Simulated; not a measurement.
Geometry relaxation, with input and output: Al12H3C (part 1 of 3)

Al12H3C (slab, 16 atoms in the cell), computed with DFT PBEsol, scalar-relativistic, plane waves, PAW, PAW set soft_1, no spin polarisation.

The input holds or restrains some coordinates. Forces given for the steps count only the free coordinates. It belongs to a series of runs on one base structure; here: end point A relaxed.

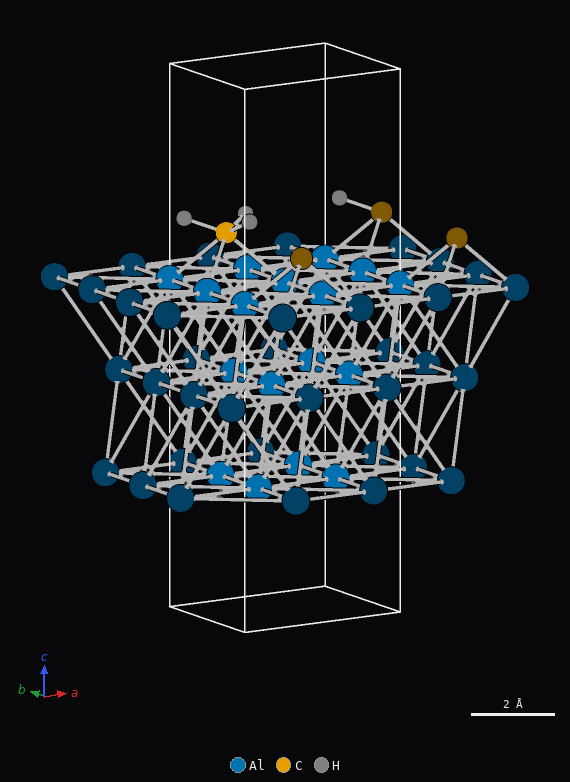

Fig. 1: The input geometry (ball-and-stick view of the cell of the calculation, with the vacuum cut short, seen slightly off an axis; neighbours outside the cell are drawn fainter). An atom can appear more than once, as a periodic image.

## Input file
```yaml
crystal:
  lattice:
    - [5.727565, 0.0, 0.0]
    - [2.863782, 4.960217, 0.0]
    - [0.0, 0.0, 15.676537]
  atoms:
    - { symbol: Al, position: [0.1666667, 0.1666667, 0.0637896] }
    - { symbol: Al, position: [0.6666667, 0.1666667, 0.0637896] }
    - { symbol: Al, position: [0.1666667, 0.6666667, 0.0637896] }
    - { symbol: Al, position: [0.6666667, 0.6666667, 0.0637896] }
    - { symbol: Al, position: [-0.1666667, 0.3333333, 0.2129468] }
    - { symbol: Al, position: [0.3333333, 0.3333333, 0.2129468] }
    - { symbol: Al, position: [-0.1666667, 0.8333333, 0.2129468] }
    - { symbol: Al, position: [0.3333333, 0.8333333, 0.2129468] }
    - { symbol: Al, position: [0.0, 0.0, 0.362104] }
    - { symbol: Al, position: [0.5, 0.0, 0.362104] }
    - { symbol: Al, position: [0.0, 0.5, 0.362104] }
    - { symbol: Al, position: [0.5, 0.5, 0.362104] }
    - { symbol: C, position: [0.18837, 0.6361499, 0.4437547] }
    - { symbol: H, position: [-0.0118269, 0.7840026, 0.466719] }
    - { symbol: H, position: [0.2417935, 0.4355192, 0.466719] }
    - { symbol: H, position: [0.3370872, 0.6874924, 0.466719] }
basis:
  ecutwfc: 420.0
kpoints:
  mp_grid: { grid: [3, 3, 1] }
hamiltonian:
  xc: pbesol
  pseudopotentials: { kind: paw, paw: { folder: soft_1 } }
scf:
  occupations: { method: gaussian, width: 0.1 }
  lower_state_search: "off"
relax:
  f_tol: 0.03
  max_steps: 60
  adjacent_minimum: "off"
  constraints: [{ sites: [0, 1, 2, 3] }]
```

Launch command:
```bash
dft run input.yaml --threads 1 --pin off --max-ram 3072MiB --backend cpu --events-out ev --progress --plain --runs-dir out
```

## Output
```
Warning: [file] the record states the generating functional pbe (its physics header spells it `PBE`), which answers neither for hamiltonian.xc's functional nor for the pbesol family's — results may be inconsistent (PPs are generated against a specific XC)
Warning: [file] the record states the generating functional pbe (its physics header spells it `PBE`), which answers neither for hamiltonian.xc's functional nor for the pbesol family's — results may be inconsistent (PPs are generated against a specific XC)
Warning: [file] the record states the generating functional pbe (its physics header spells it `PBE`), which answers neither for hamiltonian.xc's functional nor for the pbesol family's — results may be inconsistent (PPs are generated against a specific XC)
Engine: dft, aarch64-unknown-linux-gnu
Pseudopotentials: kind: paw
Pseudopotential: Al, paw, valence charge 3, recommended cutoff 420 eV (normal), [file]
Pseudopotential: C, paw, valence charge 4, recommended cutoff 420 eV (normal), [file]
Pseudopotential: H, paw, valence charge 1, recommended cutoff 420 eV (normal), [file]
Functional definition: PBEsol
  exchange = pbesol_x
  correlation = pbesol_c
Crystal: 16 atoms, lattice volume = 445.370 Å³
Basis set: ecut = 420 eV, 8765 PW (Γ), exchange–correlation on 80×80×216 points (8 copies of the dense FFT grid, shifted against one another)
Bands: 38, of which v1, the nominal top of the filled ones, is band 22 counted from 1 (21 counted from 0)
Symmetry: 1 space group operations
Space group: P1 (ITA 1), of the structure as read, at distance tolerance 7.6e-5 Å
k-points: 5 of 9 (time reversal used)
Non-local potential: Al, projectors of the file, l = 0: 2, l = 1: 2, l = 2: 1
Non-local potential: C, projectors of the file, l = 0: 2, l = 1: 2, l = 2: 1
Non-local potential: H, projectors of the file, l = 0: 2, l = 1: 1
PAW form: soft (Blöchl's): semilocal exchange-correlation on the pseudo side does not see the compensation charge
PAW frozen core: Al, regenerated for the run's functional, and the local potential with it (the file was generated under x = pbe(κ = 0.804, μ = 0.2195149727645171), c = pbe(β = 0.06672455060314922))
PAW frozen core: C, regenerated for the run's functional, and the local potential with it (the file was generated under x = pbe(κ = 0.804, μ = 0.2195149727645171), c = pbe(β = 0.06672455060314922))
PAW one-centre angular grid: Al, 110 points (default); XC on 64 Gauss nodes
PAW one-centre angular grid: C, 110 points (default); XC on 64 Gauss nodes
PAW one-centre angular grid: H, 110 points (default); XC on 64 Gauss nodes
Initial density: superposition of atomic densities (neutral atoms: chi_scale 0, normalization atom)
Initial wavefunctions: pseudopotential atomic-orbital guess
Functional: x = pbesol(κ = 0.804, μ = 0.12345679012345678), c = pbesol(β = 0.046)
SCF iter   1: F=—  HF=-6588.593397 eV  |F-HF|=—  |Δ(HF+E_count)|=         —  Δρ=4.13e-2  dr2=1.80e1  ethr=3.10e-3  ⟨swp⟩=8.4  Hψ=1220  notcnv=0
preconditioner: auto → LDOS  [metal: Δε(μ)=0.051 eV  Ē_g=7.624 eV  σ=0.100 eV  W_gap=0.27  n_scr=50 (ndim 8)  ℏωp=11.3 eV  f_vac=0.340  D(μ)=8.13/eV (n_scr^D=50)  β→1.0]
SCF iter   2: F=—  HF=-6584.457781 eV  |F-HF|=—  |Δ(HF+E_count)|=    4.14e0  Δρ=1.78e-2  dr2=4.82e0  ethr=3.10e-3  ⟨swp⟩=5.2  Hψ=610  notcnv=0  defer=42
SCF iter   3: F=—  HF=-6583.892686 eV  |F-HF|=—  |Δ(HF+E_count)|=   5.65e-1  Δρ=4.82e-3  dr2=3.43e-1  ethr=3.10e-3  ⟨swp⟩=3.6  Hψ=384  notcnv=0  defer=42
SCF iter   4: F=—  HF=-6583.848389 eV  |F-HF|=—  |Δ(HF+E_count)|=   4.43e-2  Δρ=1.99e-3  dr2=4.41e-2  ethr=7.98e-4  ⟨swp⟩=2.0  Hψ=319  notcnv=0  defer=43
SCF iter   5: F=—  HF=-6583.840912 eV  |F-HF|=—  |Δ(HF+E_count)|=   7.48e-3  Δρ=4.55e-4  dr2=2.96e-3  ethr=1.02e-4  ⟨swp⟩=2.0  Hψ=263  notcnv=0  defer=43
SCF iter   6: F=—  HF=-6583.840995 eV  |F-HF|=—  |Δ(HF+E_count)|=   8.35e-5  Δρ=1.63e-4  dr2=4.15e-4  ethr=6.89e-6  ⟨swp⟩=2.4  Hψ=276  notcnv=0  defer=43
SCF iter   7: F=—  HF=-6583.840959 eV  |F-HF|=—  |Δ(HF+E_count)|=   3.65e-5  Δρ=5.11e-5  dr2=4.01e-5  ethr=9.65e-7  ⟨swp⟩=2.2  Hψ=260  notcnv=0  defer=43
SCF iter   8: F=-6583.840950 eV  HF=-6583.840953 eV  |F-HF|=2.96e-6  |Δ(HF+E_count)|=   6.00e-6  Δρ=1.85e-5  dr2=4.32e-6  ethr=5.23e-8  ⟨swp⟩=4.6  Hψ=547  notcnv=0
SCF 1 converged in 8 iterations: F = -6583.840950 eV  dr2 = 4.32e-6
  greatest PAW one-centre occupation: 0.666 electrons in one spin orbital (limit 2), on the C atom at site 12 (counted from 0), in its partial waves of l = 0
relax step   1: F+E_penalty+E_count = -6583.84094966 eV  Δ(F+E_penalty+E_count) = +0.000e0 eV  max|allowed force component| = 1.782e0 eV/Å  Δτ_max = 0.0000 Å  (8 SCF iters, dr2 threshold 2.25e-5 eV, accepted)
Initial density: handed on by an earlier stage of this run
Initial wavefunctions: those handed on with the density
iter 1 solved again at ethr=7.10e-4 eV; its pass at ethr=3.10e-3 eV (dr2=3.05e-1 eV) is discarded
SCF iter   1: F=—  HF=-6584.656001 eV  |F-HF|=—  |Δ(HF+E_count)|=         —  Δρ=6.25e-3  dr2=3.17e-1  ethr=7.10e-4  ⟨swp⟩=1.8  Hψ=937  notcnv=0  defer=38
preconditioner: auto → LDOS  [metal: Δε(μ)=0.042 eV  Ē_g=7.124 eV  σ=0.100 eV  W_gap=0.23  n_scr=50 (ndim 8)  ℏωp=11.3 eV  f_vac=0.375  D(μ)=7.06/eV (n_scr^D=38)  β→1.0]
SCF iter   2: F=—  HF=-6584.617497 eV  |F-HF|=—  |Δ(HF+E_count)|=   3.85e-2  Δρ=3.11e-3  dr2=7.28e-2  ethr=7.10e-4  ⟨swp⟩=2.0  Hψ=294  notcnv=0  defer=38
SCF iter   3: F=—  HF=-6584.600363 eV  |F-HF|=—  |Δ(HF+E_count)|=   1.71e-2  Δρ=6.65e-4  dr2=6.28e-3  ethr=1.69e-4  ⟨swp⟩=2.0  Hψ=321  notcnv=0  defer=39
SCF iter   4: F=—  HF=-6584.599610 eV  |F-HF|=—  |Δ(HF+E_count)|=   7.53e-4  Δρ=1.81e-4  dr2=7.60e-4  ethr=1.46e-5  ⟨swp⟩=2.0  Hψ=244  notcnv=0  defer=39
SCF iter   5: F=-6584.599505 eV  HF=-6584.599542 eV  |F-HF|=3.67e-5  |Δ(HF+E_count)|=   6.85e-5  Δρ=7.55e-5  dr2=5.57e-5  ethr=2.33e-7  ⟨swp⟩=3.4  Hψ=676  notcnv=0
SCF 2 converged in 5 iterations: F = -6584.599505 eV  dr2 = 5.57e-5
  greatest PAW one-centre occupation: 0.654 electrons in one spin orbital (limit 2), on the C atom at site 12 (counted from 0), in its partial waves of l = 0
relax step   2: F+E_penalty+E_count = -6584.59950497 eV  Δ(F+E_penalty+E_count) = -7.586e-1 eV  max|allowed force component| = 1.114e0 eV/Å  Δτ_max = 0.1949 Å  (5 SCF iters, dr2 threshold 1.00e-4 eV, accepted)
iter 1 solved again at ethr=8.84e-4 eV; its pass at ethr=3.10e-3 eV (dr2=3.80e-1 eV) is discarded
SCF iter   1: F=—  HF=-6584.975135 eV  |F-HF|=—  |Δ(HF+E_count)|=         —  Δρ=1.03e-2  dr2=3.86e-1  ethr=8.84e-4  ⟨swp⟩=1.0  Hψ=860  notcnv=0  defer=41
preconditioner: auto → LDOS  [metal: Δε(μ)=0.054 eV  Ē_g=7.052 eV  σ=0.100 eV  W_gap=0.30  n_scr=50 (ndim 8)  ℏωp=11.3 eV  f_vac=0.367  D(μ)=6.94/eV (n_scr^D=38)  β→1.0]
SCF iter   2: F=—  HF=-6584.907707 eV  |F-HF|=—  |Δ(HF+E_count)|=   6.74e-2  Δρ=4.87e-3  dr2=1.69e-1  ethr=8.84e-4  ⟨swp⟩=2.4  Hψ=300  notcnv=0  defer=41
SCF iter   3: F=—  HF=-6584.863880 eV  |F-HF|=—  |Δ(HF+E_count)|=   4.38e-2  Δρ=1.05e-3  dr2=7.65e-3  ethr=3.94e-4  ⟨swp⟩=2.0  Hψ=291  notcnv=0  defer=41
SCF iter   4: F=—  HF=-6584.862457 eV  |F-HF|=—  |Δ(HF+E_count)|=   1.42e-3  Δρ=1.90e-4  dr2=3.35e-4  ethr=1.78e-5  ⟨swp⟩=2.0  Hψ=283  notcnv=0  defer=38
[...]
  greatest PAW one-centre occupation: 0.648 electrons in one spin orbital (limit 2), on the C atom at site 12 (counted from 0), in its partial waves of l = 0
relax step   3: F+E_penalty+E_count = -6584.86234401 eV  Δ(F+E_penalty+E_count) = -2.628e-1 eV  max|allowed force component| = 9.629e-1 eV/Å  Δτ_max = 0.1948 Å  (5 SCF iters, dr2 threshold 7.75e-5 eV, accepted)
preconditioner: auto → LDOS  [insulator: Δε(μ)=0.099 eV  Ē_g=7.476 eV  σ=0.100 eV  W_gap=0.51  n_scr=50 (ndim 8)  ℏωp=11.5 eV  f_vac=0.364  D(μ)=6.57/eV (n_scr^D=38)  ε∞_Penn≈3.4  β→1.0]
  greatest PAW one-centre occupation: 0.647 electrons in one spin orbital (limit 2), on the C atom at site 12 (counted from 0), in its partial waves of l = 0
relax step   4: F+E_penalty+E_count = -6584.95772352 eV  Δ(F+E_penalty+E_count) = -9.538e-2 eV  max|allowed force component| = 5.915e-1 eV/Å  Δτ_max = 0.2000 Å  (5 SCF iters, dr2 threshold 1.00e-4 eV, accepted)
preconditioner: auto → LDOS  [insulator: Δε(μ)=0.139 eV  Ē_g=7.444 eV  σ=0.100 eV  W_gap=0.66  n_scr=50 (ndim 8)  ℏωp=11.5 eV  f_vac=0.363  D(μ)=5.60/eV (n_scr^D=36)  ε∞_Penn≈3.4  β→1.0]
relax step   5: F+E_penalty+E_count = -6585.03794341 eV  Δ(F+E_penalty+E_count) = -8.022e-2 eV  max|allowed force component| = 2.099e-1 eV/Å  Δτ_max = 0.2000 Å  (5 SCF iters, dr2 threshold 1.00e-4 eV, accepted)
preconditioner: auto → LDOS  [insulator: Δε(μ)=0.167 eV  Ē_g=7.442 eV  σ=0.100 eV  W_gap=0.74  n_scr=50 (ndim 8)  ℏωp=11.5 eV  f_vac=0.364  D(μ)=5.29/eV (n_scr^D=24)  ε∞_Penn≈3.4  β→1.0]
  greatest PAW one-centre occupation: 0.649 electrons in one spin orbital (limit 2), on the C atom at site 12 (counted from 0), in its partial waves of l = 0
relax step   6: F+E_penalty+E_count = -6585.05486326 eV  Δ(F+E_penalty+E_count) = -1.692e-2 eV  max|allowed force component| = 8.031e-2 eV/Å  Δτ_max = 0.2000 Å  (6 SCF iters, dr2 threshold 5.54e-6 eV, accepted)
preconditioner: auto → LDOS  [insulator: Δε(μ)=0.144 eV  Ē_g=7.414 eV  σ=0.100 eV  W_gap=0.67  n_scr=50 (ndim 8)  ℏωp=11.5 eV  f_vac=0.362  D(μ)=5.52/eV (n_scr^D=24)  ε∞_Penn≈3.4  β→1.0]
relax step   7: F+E_penalty+E_count = -6585.05494447 eV  Δ(F+E_penalty+E_count) = -8.121e-5 eV  max|allowed force component| = 1.675e-1 eV/Å  Δτ_max = 0.2000 Å  (7 SCF iters, accepted)
preconditioner: auto → LDOS  [insulator: Δε(μ)=0.140 eV  Ē_g=7.404 eV  σ=0.100 eV  W_gap=0.63  n_scr=50 (ndim 8)  ℏωp=11.5 eV  f_vac=0.362  D(μ)=6.43/eV (n_scr^D=38)  ε∞_Penn≈3.4  β→1.0]
  greatest PAW one-centre occupation: 0.650 electrons in one spin orbital (limit 2), on the C atom at site 12 (counted from 0), in its partial waves of l = 0
relax step   8: F+E_penalty+E_count = -6585.07898755 eV  Δ(F+E_penalty+E_count) = -2.404e-2 eV  max|allowed force component| = 2.591e-1 eV/Å  Δτ_max = 0.2000 Å  (6 SCF iters, dr2 threshold 4.11e-6 eV, accepted)
preconditioner: auto → LDOS  [metal: Δε(μ)=0.085 eV  Ē_g=7.390 eV  σ=0.100 eV  W_gap=0.42  n_scr=50 (ndim 8)  ℏωp=11.5 eV  f_vac=0.360  D(μ)=8.34/eV (n_scr^D=50)  β→1.0]
  greatest PAW one-centre occupation: 0.653 electrons in one spin orbital (limit 2), on the C atom at site 12 (counted from 0), in its partial waves of l = 0
relax step   9: F+E_penalty+E_count = -6585.12552650 eV  Δ(F+E_penalty+E_count) = -4.654e-2 eV  max|allowed force component| = 2.260e-1 eV/Å  Δτ_max = 0.1957 Å  (5 SCF iters, dr2 threshold 6.71e-5 eV, accepted)
preconditioner: auto → LDOS  [metal: Δε(μ)=0.058 eV  Ē_g=7.309 eV  σ=0.100 eV  W_gap=0.31  n_scr=50 (ndim 8)  ℏωp=11.5 eV  f_vac=0.358  D(μ)=9.69/eV (n_scr^D=50)  β→1.0]
relax step  10: F+E_penalty+E_count = -6585.16524247 eV  Δ(F+E_penalty+E_count) = -3.972e-2 eV  max|allowed force component| = 6.667e-1 eV/Å  Δτ_max = 0.1978 Å  (5 SCF iters, dr2 threshold 3.88e-5 eV, accepted)
preconditioner: auto → LDOS  [metal: Δε(μ)=0.037 eV  Ē_g=7.306 eV  σ=0.100 eV  W_gap=0.20  n_scr=50 (ndim 8)  ℏωp=11.5 eV  f_vac=0.353  D(μ)=10.70/eV (n_scr^D=64)  β→1.0]
relax step  11: F+E_penalty+E_count = -6585.21601457 eV  Δ(F+E_penalty+E_count) = -5.077e-2 eV  max|allowed force component| = 2.440e-1 eV/Å  Δτ_max = 0.1971 Å  (5 SCF iters, dr2 threshold 1.00e-4 eV, accepted)
preconditioner: auto → LDOS  [metal: Δε(μ)=0.050 eV  Ē_g=7.296 eV  σ=0.100 eV  W_gap=0.27  n_scr=50 (ndim 8)  ℏωp=11.5 eV  f_vac=0.354  D(μ)=11.12/eV (n_scr^D=64)  β→1.0]
relax step  12: F+E_penalty+E_count = -6585.25688970 eV  Δ(F+E_penalty+E_count) = -4.088e-2 eV  max|allowed force component| = 2.582e-1 eV/Å  Δτ_max = 0.1945 Å  (7 SCF iters, dr2 threshold 7.98e-6 eV, accepted)
preconditioner: auto → LDOS  [insulator: Δε(μ)=0.123 eV  Ē_g=7.266 eV  σ=0.100 eV  W_gap=0.53  n_scr=50 (ndim 8)  ℏωp=11.5 eV  f_vac=0.352  D(μ)=10.66/eV (n_scr^D=64)  ε∞_Penn≈3.5  β→1.0]
  greatest PAW one-centre occupation: 0.651 electrons in one spin orbital (limit 2), on the C atom at site 12 (counted from 0), in its partial waves of l = 0
relax step  13: F+E_penalty+E_count = -6585.28549962 eV  Δ(F+E_penalty+E_count) = -2.861e-2 eV  max|allowed force component| = 2.409e-1 eV/Å  Δτ_max = 0.1930 Å  (7 SCF iters, dr2 threshold 8.93e-6 eV, accepted)
preconditioner: auto → LDOS  [insulator: Δε(μ)=0.155 eV  Ē_g=7.262 eV  σ=0.100 eV  W_gap=0.60  n_scr=50 (ndim 8)  ℏωp=11.5 eV  f_vac=0.353  D(μ)=10.58/eV (n_scr^D=64)  ε∞_Penn≈3.5  β→1.0]
relax step  14: F+E_penalty+E_count = -6585.30297638 eV  Δ(F+E_penalty+E_count) = -1.748e-2 eV  max|allowed force component| = 2.335e-1 eV/Å  Δτ_max = 0.1951 Å  (6 SCF iters, dr2 threshold 5.05e-5 eV, accepted)
preconditioner: auto → LDOS  [insulator: Δε(μ)=0.155 eV  Ē_g=7.253 eV  σ=0.100 eV  W_gap=0.64  n_scr=50 (ndim 8)  ℏωp=11.5 eV  f_vac=0.353  D(μ)=10.71/eV (n_scr^D=64)  ε∞_Penn≈3.5  β→1.0]
```

The PBEsol relaxation behind this (16 atoms in its input) needed 2.3 min (wall time) on one thread of Arm Neoverse V2, with a peak memory of 0.49 GiB. The host was shared, so the time is rough. The program was a development build.
